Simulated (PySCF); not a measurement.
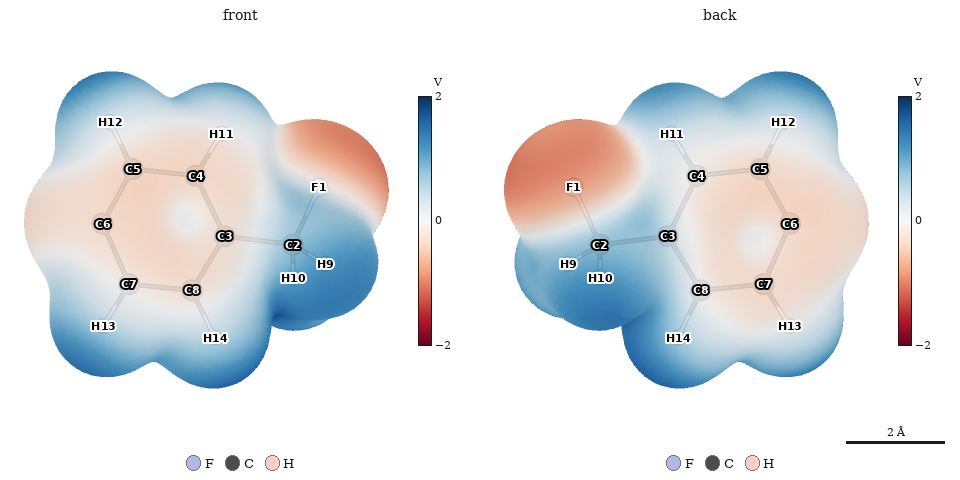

The picture shows: C7H6F (doublet). The electrostatic potential painted on the density surface at 0.004 e/bohr³, seen from the front and from behind; the colour scale runs from red (negative) to blue (positive).

Geometry: GFN2-xTB.

Computed with UKS B3LYP, pcH-1 on C F H, non-relativistic, mean-field spin-orbit, GIAO (PySCF).

Input file:

```
{"job": {"kind": "epr", "basis": "pcH-1"}, "charge": 0, "multiplicity": 2}
F     -2.706555     0.342442     0.596406
C     -1.892433    -0.544060    -0.059048
C     -0.445662    -0.126617    -0.014696
C     -0.055970     1.034432     0.634730
C      1.288969     1.400453     0.664410
C      2.175043     0.579092     0.036594
C      1.844169    -0.572484    -0.616474
C      0.500199    -0.931017    -0.639909
H     -2.254798    -0.597680    -1.093177
H     -2.034972    -1.518111     0.425237
H     -0.791831     1.657834     1.120130
H      1.595346     2.303328     1.169476
H      2.583778    -1.192262    -1.099605
H      0.194040    -1.835823    -1.146240
```

Launched as:

```sh
OMP_NUM_THREADS=1 python probes_run.py task.json out
```

Question: Which sites attract a positive test charge, and which a negative one?

Answer: A positive charge is drawn to the negative regions and a negative charge to the positive ones. The most negative region (about −1.0 V) lies over F1, the most positive (about +1.7 V) over C2 and H14.

The PySCF run behind this (14 atoms in its input) took 64 s on one thread of Arm Neoverse V1, with a peak memory of 0.96 GiB. The host was shared with other jobs, which can slow a run.
